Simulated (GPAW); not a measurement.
# Fe4 on W4 001: parallel and opposed starts

Aim: find out whether Fe4 on W4 001 carries moments, and which collinear order costs least.

Calculated with GPAW 26.7.0; PBE; plane waves with GPAW's PAW setups, scalar-relativistic.

**1. The structure**

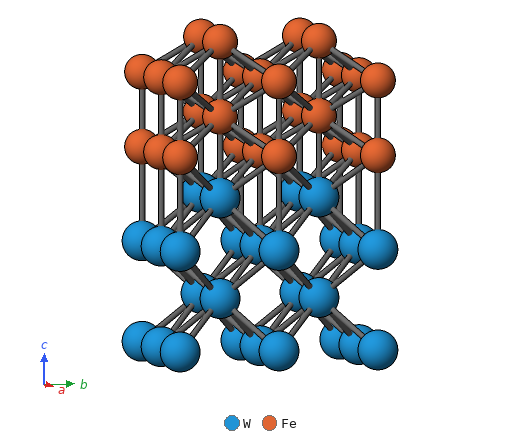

The cell as given, from the side, with the c axis up (tungsten blue, iron orange). 2×2×1 cells are drawn. Some periodic images of atoms are drawn too.

The cell holds 8 atoms: 4 W and 4 Fe. Its edges and angles: a = 3.165 Å, b = 3.165 Å, c = 21.661 Å, α = 90.0°, β = 90.0°, γ = 90.0°. ideal sites on the substrate's mesh, layer spacings from atomic volumes, unrelaxed, 12 A of vacuum. Vacuum lies along c.

Structure file:

```cif
data_structure
_symmetry_space_group_name_H-M 'P 1'
_symmetry_Int_Tables_number 1
_cell_length_a 3.1650
_cell_length_b 3.1650
_cell_length_c 21.6609
_cell_angle_alpha 90.000
_cell_angle_beta 90.000
_cell_angle_gamma 90.000
_cell_volume 216.98
loop_
_atom_site_label
_atom_site_type_symbol
_atom_site_fract_x
_atom_site_fract_y
_atom_site_fract_z
_atom_site_occupancy
W1 W 0.00000 0.00000 0.27700 1
W2 W 0.50000 0.50000 0.35004 1
W3 W 0.00000 0.00000 0.42309 1
W4 W 0.50000 0.50000 0.49614 1
Fe5 Fe 0.00000 0.00000 0.55985 1
Fe6 Fe 0.50000 0.50000 0.61424 1
Fe7 Fe 0.00000 0.00000 0.66862 1
Fe8 Fe 0.50000 0.50000 0.72300 1
```

**2. Run 1 (ferro ++++)**

The parallel start comes first: it fits the smallest cell, keeps the most symmetry and shows whether parallel moments form.

order1.py reads:

```python
import json
import numpy as np
from ase import Atoms
from ase.parallel import paropen, parprint
from gpaw import GPAW

atoms = Atoms(['W', 'W', 'W', 'W', 'Fe', 'Fe', 'Fe', 'Fe'],
    cell=[[3.165, 0.0, 0.0],
         [0.0, 3.165, 0.0],
         [0.0, 0.0, 21.660859]],
    scaled_positions=[[0.0, 0.0, 0.276997],
         [0.5, 0.5, 0.350045],
         [0.0, 0.0, 0.423093],
         [0.5, 0.5, 0.49614],
         [0.0, 0.0, 0.559855],
         [0.5, 0.5, 0.614238],
         [0.0, 0.0, 0.66862],
         [0.5, 0.5, 0.723003]],
    pbc=True,
    magmoms=[0.0, 0.0, 0.0, 0.0, 2.6, 2.6, 2.6, 2.6])
atoms.calc = GPAW(mode={'name': 'pw', 'ecut': 450},
    xc='PBE',
    kpts={'size': (18, 18, 1), 'gamma': True},
    occupations={'name': 'fermi-dirac', 'width': 0.05},
    convergence={'density': 1e-05, 'energy': 1e-05},
    maxiter=200,
    mixer={'name': 'pulay', 'beta': 0.03, 'nmaxold': 8, 'weight': 100},
    symmetry={'tolerance': 1e-4},
    txt='order1.txt')
e = atoms.get_potential_energy(force_consistent=True)
res = {'free_energy': e, 'energy_sigma0': atoms.get_potential_energy(), 'fermi_energy': atoms.calc.get_fermi_level()}
res['moments'] = atoms.get_magnetic_moments().tolist()
res['total'] = atoms.get_magnetic_moment()
parprint('site moments (muB):', np.round(res['moments'], 3))
parprint(f"total moment: {res['total']:.3f} muB")
parprint(f'free energy: {e:.6f} eV')
atoms.calc.write('order1.gpw')
with paropen('results.json', 'w') as f:
    json.dump(res, f)
```

Command:

```
$ OMP_NUM_THREADS=1 mpirun -n 4 gpaw python order1.py > order1.log
```

Numbers of over 12 decimals in the logs are rounded to 6 here.

Output:

```text
site moments (muB): [ 0.158 -0.021  0.017 -0.22   1.773  2.283  2.374  2.865]
total moment: 9.454 muB
free energy: -77.215134 eV

--- order1.txt ---
Input parameters:
  mode=PW(ecut=450),
  convergence={'density': 1e-05, 'energy': 1e-05},
  kpts=MonkhorstPack(size=(18, 18, 1), gamma=True),
  maxiter=200,
  mixer=Pulay(name='pulay', nmaxold=8, beta=0.03, weight=100, sigma=0.015, g_ss=None),
  occupations=Occupations(name='fermi-dirac', width=0.05),
  symmetry=Symmetry(tolerance=0.0001),
  xc=XC(name='PBE')

Diagonalizing LCAO Hamiltonian
Converting LCAO to pw mode
   .-------.
  /|       |
 * |       |
 | |       |
 | |       |
 | |       |
 | |       |
 | |       |
 | |  Fe   |
 | |       |
 | |       |
 Fe|  Fe   |
 | |       |
 | |       |
 Fe|       |
 | |  W    |
 | |       |
 | |       |
 W |       |
 | |  W    |
 | |       |
 | |       |
 W |       |
 | |       |
 | |       |
 | |       |
 | |       |
 | .-------.
 |/       /
 *-------*

Atoms  # Å, Bohr magnetons
|   | symbol |        x |        y |         z |    initial magnetic moments |
|---|--------|----------|----------|-----------|-----------------------------|
| 0 |      W | 0.000000 | 0.000000 |  5.999993 | ( 0.0000,  0.0000,  0.0000) |
| 1 |      W | 1.582500 | 1.582500 |  7.582275 | ( 0.0000,  0.0000,  0.0000) |
| 2 |      W | 0.000000 | 0.000000 |  9.164558 | ( 0.0000,  0.0000,  0.0000) |
| 3 |      W | 1.582500 | 1.582500 | 10.746819 | ( 0.0000,  0.0000,  0.0000) |
| 4 |     Fe | 0.000000 | 0.000000 | 12.126940 | ( 0.0000,  0.0000,  2.6000) |
| 5 |     Fe | 1.582500 | 1.582500 | 13.304923 | ( 0.0000,  0.0000,  2.6000) |
| 6 |     Fe | 0.000000 | 0.000000 | 14.482884 | ( 0.0000,  0.0000,  2.6000) |
| 7 |     Fe | 1.582500 | 1.582500 | 15.660866 | ( 0.0000,  0.0000,  2.6000) |

Unit cell  # Å
| periodic |        x |        y |         z |   lengths |    angles |
|----------|----------|----------|-----------|-----------|-----------|
|      yes | 3.165000 | 0.000000 |  0.000000 |  3.165000 | 90.000000 |
|      yes | 0.000000 | 3.165000 |  0.000000 |  3.165000 | 90.000000 |
|      yes | 0.000000 | 0.000000 | 21.660859 | 21.660859 | 90.000000 |

Number of symmetries: 8

BZ-sampling:
  Number of BZ points: 324
  Number of IBZ points: 55

  Monkhorst-Pack size: [18, 18, 1]
  Monkhorst-Pack shift: [0.027778, 0.027778, 0.0]

K-points  # in reciprocal-cell coordinates
|     |                                coordinates |     weight |
|-----|--------------------------------------------|------------|
|   0 | ( -0.00000000,  -0.00000000,   0.00000000) | 0.00308642 |
|   1 | (  0.05555556,  -0.00000000,   0.00000000) | 0.01234568 |
|   2 | (  0.05555556,   0.05555556,   0.00000000) | 0.01234568 |
|   3 | (  0.11111111,  -0.00000000,   0.00000000) | 0.01234568 |
|   4 | (  0.11111111,   0.05555556,   0.00000000) | 0.02469136 |
|   5 | (  0.11111111,   0.11111111,   0.00000000) | 0.01234568 |
|   6 | (  0.16666667,  -0.00000000,   0.00000000) | 0.01234568 |
|   7 | (  0.16666667,   0.05555556,   0.00000000) | 0.02469136 |
|   8 | (  0.16666667,   0.11111111,   0.00000000) | 0.02469136 |
|   9 | (  0.16666667,   0.16666667,   0.00000000) | 0.01234568 |
| ... |                                            |            |
|  54 | (  0.50000000,   0.50000000,   0.00000000) | 0.00308642 |

Plane wave coefficients: 4763
Cutoff: 450.000000 eV

Spin-components: 2 (collinear spins)
Bands:           64
Projectors:      48
Spin-degeneracy: 1
Datatype:        complex128

Parallelization:
  kpt:    4
  domain: 1
  band:   1

Density:
  Valence electrons: 88.0
  Components: 2
  Grid points: [ 16  16 108]
  Charge: 0.0  # |e|

Potential:
  Grid points: [ 16  16 108]

species:
  W:
    name:    Tungsten
    Z:       74.0
    valence: 14
    core:    60
    charge:  0.0  # [|e|]
    compensation charges:
      type: gauss
      rc: 0.40  # [Å]
      lmax: 2
    cutoffs:
      filter: 2.36  # [Å]
      core: 3.02  # [Å]
    projectors
    | kind |    occ | energy [eV] | rcut [Å] |
    |------|--------|-------------|----------|
    |   5s |  2.000 |     -78.830 |    1.344 |
    |   6s |  2.000 |      -5.697 |    1.344 |
    |   5p |  6.000 |     -43.233 |    1.355 |
    |   6p |  0.000 |      -1.367 |    1.355 |
    |   5d |  4.000 |      -4.494 |    1.228 |
    |    d |        |      22.717 |    1.228 |

    Using partial waves for W as LCAO basis

  Fe:
    name:    Iron
    Z:       26.0
    valence: 8
    core:    18
    charge:  0.0  # [|e|]
    compensation charges:
      type: gauss
      rc: 0.33  # [Å]
      lmax: 2
    cutoffs:
      filter: 2.06  # [Å]
      core: 2.67  # [Å]
    projectors
    | kind |    occ | energy [eV] | rcut [Å] |
    |------|--------|-------------|----------|
    |   4s |  2.000 |      -5.291 |    1.164 |
    |   4p |  0.000 |      -1.326 |    1.058 |
    |   3d |  6.000 |      -7.505 |    1.058 |
    |    s |        |      21.920 |    1.164 |
    |    p |        |      25.885 |    1.058 |
    |    d |        |      19.706 |    1.058 |

    Using partial waves for Fe as LCAO basis

Reference energy: -1893564.505020  # eV

eigensolver:
  PPCG
  Converge bands: occupied
  niter=2

density mixing:
  Pulay-Mixer
  Linear mixing parameters: 0.03
  Old densities: 8
  Fourier metric: weight=100, sigma=0.015

occupation numbers:
  Fermi-Dirac:
    width: 0.0500  # eV

poisson solver:
  ecut: 3600.000000  # eV

xc functional:
  name: PBE with 2 nearest neighbor stencil

convergence criteria:
- Maximum integral of absolute [dens]ity change: 1e-05 electrons / valence electron
- Maximum [total energy] change in last 3 cyles: 1e-05 eV / valence electron
- Maximum integral of absolute [eigenst]ate change: 4e-08 eV^2 / valence electron
maximum number of iterations: 200

SCF iterations
|iter     |      energy | eigst |  dens |  magmom |
|---------|-------------|-------|-------|---------|
|iter:   1|       0s |  -85.729109 | +0.23 |       | +10.4148|
|iter:   2|      11s | -100.933814 | -0.51 | -0.77 | +10.3140|
|iter:   3|      21s |  -79.304028 | -1.13 | -0.56 | +10.2890|
|iter:   4|      32s |  -78.569106 | -2.41 | -1.00 | +10.2544|
|iter:   5|      43s |  -77.913289 | -2.23 | -1.05 | +10.1915|
|iter:   6|      54s |  -77.414825 | -1.99 | -1.11 | +10.1204|
|iter:   7|      65s |  -77.097239 | -1.83 | -1.18 | +10.0081|
|iter:   8|      76s |  -77.101960 | -2.71 | -1.28 |  +9.9990|
|iter:   9|      87s |  -76.963211 | -2.39 | -1.28 |  +9.9047|
|iter:  10|      98s |  -77.003074 | -2.55 | -1.40 |  +9.8236|
[... 50 iterations left out ...]
|iter:  61|     577s |  -77.173067c| -7.94c| -4.54 |  +9.4495|
|iter:  62|     583s |  -77.173070c| -8.07c| -4.58 |  +9.4499|
|iter:  63|     588s |  -77.173071c| -8.33c| -4.61 |  +9.4501|
|iter:  64|     593s |  -77.173075c| -7.93c| -4.63 |  +9.4509|
|iter:  65|     598s |  -77.173078c| -8.23c| -4.68 |  +9.4512|
|iter:  66|     603s |  -77.173081c| -8.05c| -4.70 |  +9.4519|
|iter:  67|     608s |  -77.173086c| -7.89c| -4.74 |  +9.4528|
|iter:  68|     613s |  -77.173090c| -7.94c| -4.85 |  +9.4535|
|iter:  69|     618s |  -77.173093c| -8.13c| -4.94 |  +9.4539|
|iter:  70|     623s |  -77.173094c| -8.26c| -5.01c|  +9.4542|

Converged in 70 steps
Energy contributions relative to reference atoms: (reference = -1893564.505020)

Energy contributions:
  Kinetic:          36.891579
  Coulomb:         -40.103538
  Zero:              0.492453
  External:          0.000000
  Xc:              -74.411547
  Entropy:          -0.084081
  Spinorbit:         0.000000
  ----------------------------
  Free energy:     -77.215134
  Extrapolated:    -77.173094

dipole moment: (-39.096824, -39.096824, 0.033986)  # |e|*Ang

Total magnetic moment: (0.000000, 0.000000, 9.454180)

Local magnetic moments
|        x |        y |         z |
|----------|----------|-----------|
| 0.000000 | 0.000000 |  0.158041 |  # W    0
| 0.000000 | 0.000000 | -0.021257 |  # W    1
| 0.000000 | 0.000000 |  0.016990 |  # W    2
| 0.000000 | 0.000000 | -0.219993 |  # W    3
| 0.000000 | 0.000000 |  1.773428 |  # Fe   4
| 0.000000 | 0.000000 |  2.282630 |  # Fe   5
| 0.000000 | 0.000000 |  2.373681 |  # Fe   6
| 0.000000 | 0.000000 |  2.865056 |  # Fe   7

Fermi level: 4.438
Eigenvalues  # (at kpt = [-0.000, -0.000, 0.000])
| band index |      eig [eV] | occ [0-1] |      eig [eV] | occ [0-1] |
|------------|---------------|-----------|---------------|-----------|
|          0 |       -69.344 |     1.000 |       -69.397 |     1.000 |
|        ... |               |           |               |           |
|         38 |         3.229 |     1.000 |         4.265 |     0.969 |
|         39 |         3.229 |     1.000 |         4.389 |     0.726 |
|         40 |         3.233 |     1.000 |         4.389 |     0.726 |
|         41 |         3.351 |     1.000 |         4.548 |     0.099 |
|         42 |         3.501 |     1.000 |         4.908 |     0.000 |
|         43 |         3.524 |     1.000 |         4.908 |     0.000 |
|         44 |         3.524 |     1.000 |         5.138 |     0.000 |
|         45 |         3.864 |     1.000 |         5.258 |     0.000 |
|         46 |         4.010 |     1.000 |         5.292 |     0.000 |
|         47 |         4.111 |     0.999 |         5.376 |     0.000 |
|         48 |         4.159 |     0.996 |         5.376 |     0.000 |
|         49 |         4.159 |     0.996 |         5.827 |     0.000 |
|         50 |         4.341 |     0.874 |         6.046 |     0.000 |
|         51 |         5.550 |     0.000 |         6.258 |     0.000 |
|         52 |         5.621 |     0.000 |         6.258 |     0.000 |
|         53 |         5.621 |     0.000 |         6.522 |     0.000 |
|        ... |               |           |               |           |
|         63 |         9.107 |     0.000 |         9.322 |     0.000 |

No gap
No difference between direct/indirect transitions
```

The job ended after 11 min (4 MPI ranks of Arm Neoverse V2, shared host; peak memory 1.5 GiB).

Spin moment in the augmentation sphere by atom:

```tsv
atom	spin moment in the augmentation sphere (μB)
W1	0.16
W2	-0.02
W3	0.02
W4	-0.22
Fe5	1.77
Fe6	2.28
Fe7	2.37
Fe8	2.87
```

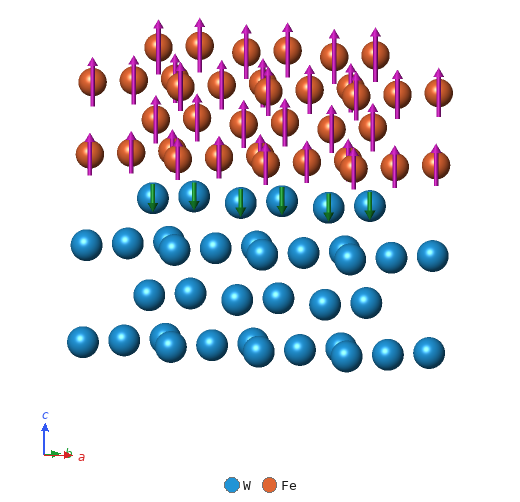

Spin moment in the augmentation sphere as arrows, the longest 2.87 μB. Up and down stand for the sign. Arrows give size and sign along the axis of quantisation, drawn up and down the page. Each arrow also spans its atom, so small moments look longer than they are. The two directions have two colours. 3×2×1 cells are drawn. Some periodic images of atoms are drawn too.

Read from the output:

| Quantity | Value |
| --- | --- |
| magnetization | 9.454 μB |
| final state | ferromagnetic |

After 70 cycles the largest moment stands at 2.87 μB.

[end of part 1 of 2]

[Logs and program files are shortened in this print: banners, set-up blocks, solver, clock and traceback lines can be left out without a mark of their own.]

[Logs are printed without paths, hosts, clocks, repeated set-up lines and the standing remarks that a program may print on its own settings, such as how far it seeks lower states.]

[Hosts, paths, dates, database ids (printed as entryN), source tags and the programs' standing remarks are cut or masked in the printed files.]

[Where a cell is said to come from a database of computed structures, the database is the Materials Project.]
